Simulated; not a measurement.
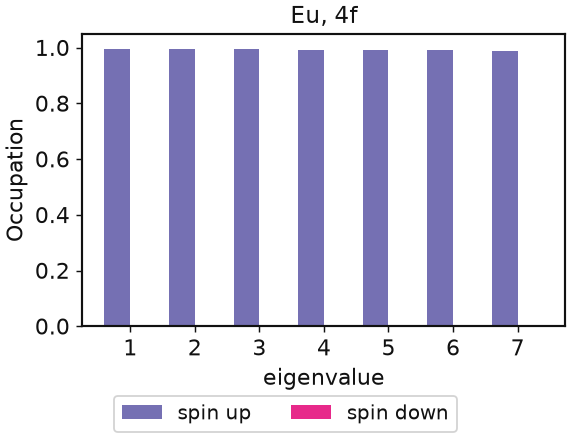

Eigenvalues of the local occupation matrix of the f shell (Löwdin-orthogonalised atomic projectors).

The material is EuSb, space group P6_3mc, 4 atoms in the cell, wurtzite type.

Computed with an electronic-structure code: DFT PBE+U, scalar-relativistic, plane waves, PAW, Ueff = 6 eV on Eu f, spin-polarised, 4×4×4 k mesh, 420 eV cutoff.

Question: How many states of the shell are filled, counting eigenvalues over 0.6?

Answer: Counting eigenvalues over 0.6 as filled, Eu has 7 filled f states (f⁷), 7 up and 0 down; the eigenvalues sum to 7.0.

The structure was built from a prototype or by substitution, so it need not be a known phase. The k mesh is coarse for this system. The cell is at 7 GPa in this functional. Spin-orbit coupling is left out, which matters for Eu. Open shells can settle in several states, and this one need not be the lowest.

Time and hardware: a run of the PBE+U single point behind this (4 atoms in its input) needed 88 s of wall time on 2 threads of Arm Neoverse V2, with a peak memory of 0.72 GiB. The host was shared, so the time is rough. The program was a development build.
